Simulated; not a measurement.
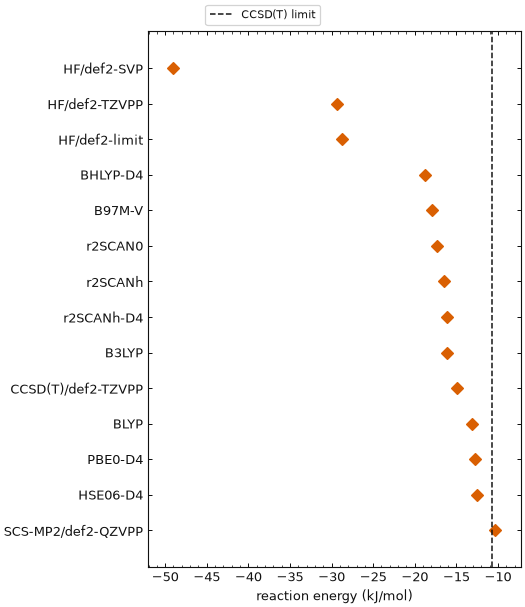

Electronic reaction energy of CH₄BFSe (B[Se]CF) + CH₄O (CO) → BH₃Se (B[SeH]) + C₂H₅FO (COCF) (SMILES in brackets) at several levels (functionals in def2-TZVPP unless a basis is named), isolated molecules at PBE0-D4 triple-zeta geometries, minima by their frequencies, no zero-point or thermal terms. The line is frozen-core CCSD(T) at the basis limit (MP2 extrapolated from triple and quadruple zeta, plus CCSD(T) less MP2 in a smaller set). No dispersion term is added to r2SCAN0, r2SCANh, B3LYP and BLYP. The distance of HF/def2-SVP, CCSD(T)/def2-TZVPP and SCS-MP2/def2-QZVPP to the limit includes basis error. The limit lies 4.3 kJ/mol from CCSD(T)/def2-TZVPP, so the line itself is uncertain by a part of that.

Which level comes closest to the line (CCSD(T) limit), and which misses most?

Answer. Closest SCS-MP2/def2-QZVPP (−10.3 kJ/mol), against −10.7 kJ/mol; farthest HF/def2-SVP (−49.0 kJ/mol).

Give the values.

Answer.
```csv
level,kJ/mol,less CCSD(T) limit
HF/def2-SVP,−49.0,−38.3
HF/def2-TZVPP,−29.3,−18.6
HF/def2-limit,−28.7,−18.0
BHLYP-D4,−18.8,−8.0
B97M-V,−17.9,−7.2
r2SCAN0,−17.4,−6.7
r2SCANh,−16.5,−5.7
r2SCANh-D4,−16.2,−5.4
B3LYP,−16.1,−5.4
CCSD(T)/def2-TZVPP,−15.0,−4.3
BLYP,−13.1,−2.4
PBE0-D4,−12.8,−2.1
HSE06-D4,−12.5,−1.8
SCS-MP2/def2-QZVPP,−10.3,0.4
CCSD(T) limit,−10.7,0.0
```

Known limits of this run: no scalar relativity up to krypton; outer-core shells are correlated without core-valence functions, which makes the correlated values less sure; one conformer of each flexible molecule.
